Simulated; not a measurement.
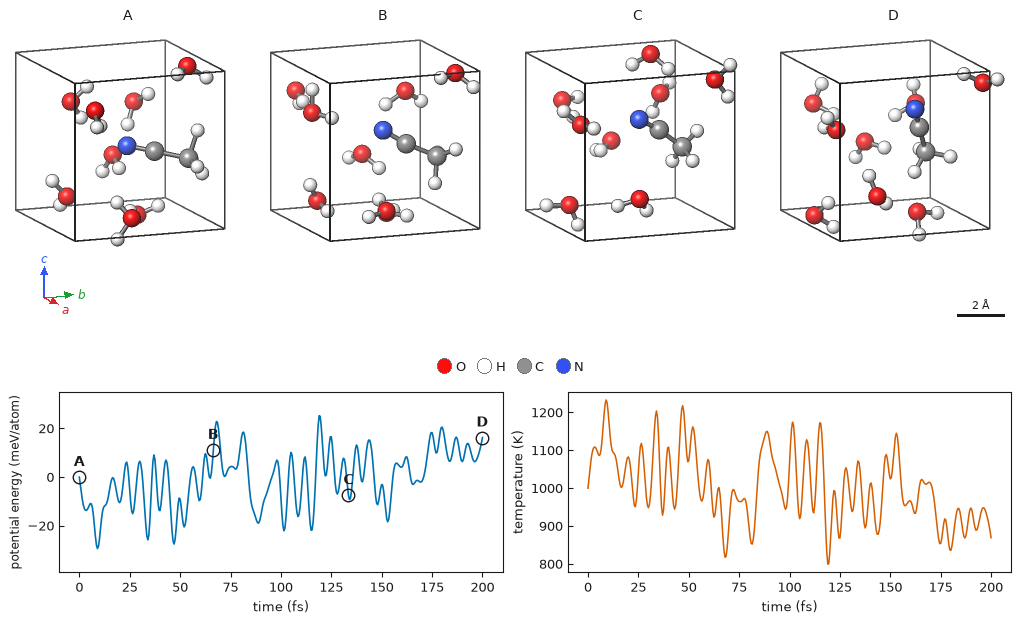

First-principles dynamics of a periodic cell with 8 H2O + 1 CH3CN at 0.94 g/cm³, 200 fs long. It starts from the last geometry of an earlier run, with fresh velocities. Frames (A at 0 fs, B at 66 fs, C at 134 fs, D at 200 fs) and the history of the run. Style: ball-and-stick. Shown: the simulation cell, slightly off an axis. Atoms that leave the cell re-enter on the other side.

These are results of DFT PBE-D3(BJ), scalar-relativistic, plane waves, PAW, not measurements. Set-up: plane-wave cutoff 420 eV; k-point mesh 1 × 1 × 1; Fermi-Dirac smearing 0.02 eV; constant energy (NVE); velocities drawn for 1000 K; time step 0.5 fs; H given the mass 2.014 u.

> What happens in this trajectory?

In the second half of the run the atoms are, in the root-mean-square, this far from where they began (common drift taken out): H 1.80 Å, N 1.57 Å, C 1.15 Å, O 1.09 Å. The molecules turn and drift from their places. The mean temperature in the second half is 973 K (standard deviation 82 K). The potential energy in the second half lies on average 3.3 meV per atom above the first frame. The total energy stays between −0.34 and 0.19 meV per atom of its start. A straight-line fit has a slope that amounts to +0.0088 meV per atom over 200 fs (under 0.1 % of the mean kinetic energy), and the ripple about it is 0.8 % of the kinetic energy's fluctuation. With a drift under 2 % and a ripple under 7 %, the integration is accurate.

Limits of the set-up: masses were changed (H 2.014 u), which shifts the vibrations; the periodic images lie only 6.9 Å apart, so the values are limited by the cell's size.

Cost: 4 min on 1 thread of AMD EPYC 9R45 96-Core Processor (Zen 5), on a shared host, peak memory 0.46 GiB.
